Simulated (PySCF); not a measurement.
C5H8OSi (SMILES C#CC(=C)CO[SiH3])

```xyz
15

C    -2.8301    2.0541   -1.3834
C    -2.1215    1.2582   -0.8020
C    -1.2349    0.3572   -0.1348
C    -1.6606   -0.7506    0.4888
C     0.2234    0.7447   -0.1828
O     1.0127   -0.1874    0.4915
Si    2.6799   -0.1739    0.4931
H    -3.4708    2.7485   -1.8947
H    -2.7200   -1.0112    0.5111
H    -0.9370   -1.4018    0.9821
H     0.3302    1.7554    0.2593
H     0.5223    0.8373   -1.2466
H     3.1027   -1.3714    1.2658
H     3.2040   -0.2380   -0.9071
H     3.2036    1.0713    1.1363
```

Geometry: PBE0-D3(BJ)/def2-SVP.

Method: PBE0/pcSseg-1, SCF density, gas phase, non-relativistic (PySCF 2.14.0).

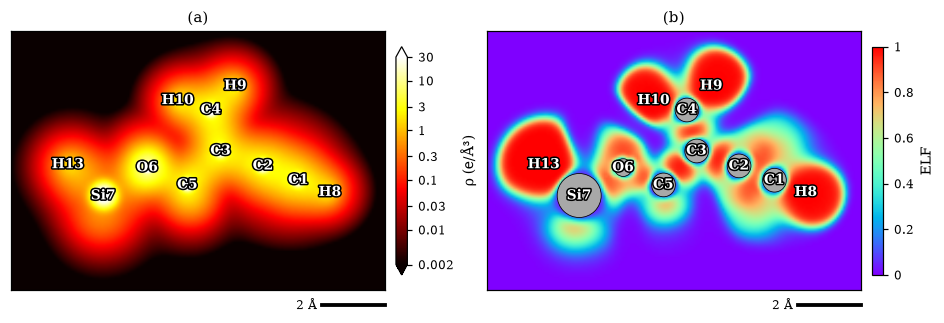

Figure 1. (a) total electron density; (b) electron localisation function on the plane of atoms C4, C3 and C5. Grey discs cover the atomic cores in the ELF map.

### Interpret the plot.

The plane passes through C, O, Si and H nuclei.
C–C (1.21 Å): the density is about 2.7 e/Å³ at the midpoint; the ELF peaks at about 0.85 between the atoms: a multiple bond.
C–O (1.40 Å): the density is about 2.1 e/Å³ at the midpoint, with its minimum of 1.8 e/Å³ about 0.5 Å from C; the ELF peaks at about 0.85 between the atoms: a polar covalent bond.
Si–O (1.67 Å): the density is about 1.1 e/Å³ at the midpoint; the ELF peaks at about 0.85 between the atoms; a polar covalent bond.
C–H (1.07 Å): the density is about 2 e/Å³ at the midpoint; the ELF climbs to about 1 towards the hydrogen, as it does in any bond to H (an ordinary covalent bond to hydrogen).
C–C (1.34 Å): ρ is about 2.2 e/Å³ halfway; the ELF peaks at about 0.90 between the atoms: a multiple bond.
The ELF also peaks beside O6, away from the bonds: lone-pair regions.

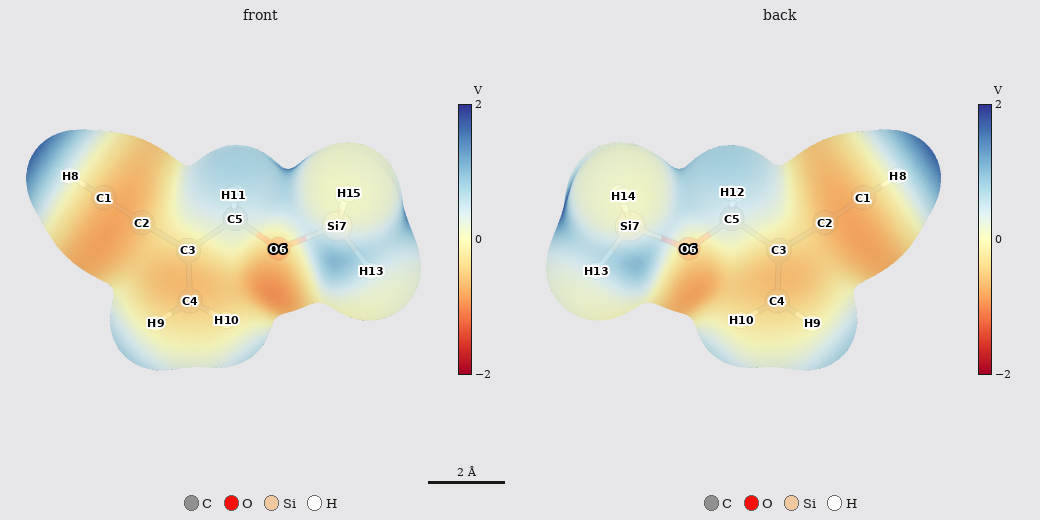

Figure 2. The electrostatic potential painted on the density surface at 0.002 e/bohr³, seen from the front and from behind; red is negative and blue positive.

### Where is the surface potential most negative and most positive?

The most negative region (about −0.9 V, or −21 kcal/mol for a unit charge) lies over O6, the most positive (about +1.6 V, or +37 kcal/mol for a unit charge) over Si7 and H8.

### How polar is the molecule by this calculation?

Its dipole moment is 0.91 D.

Run time: the PBE0/pcSseg-1 NMR shielding run behind this (15 atoms in its input) took 78 s on one thread of Intel Xeon at 2.5 GHz, with a peak memory of 0.77 GiB. The host was shared, so the time is rough.
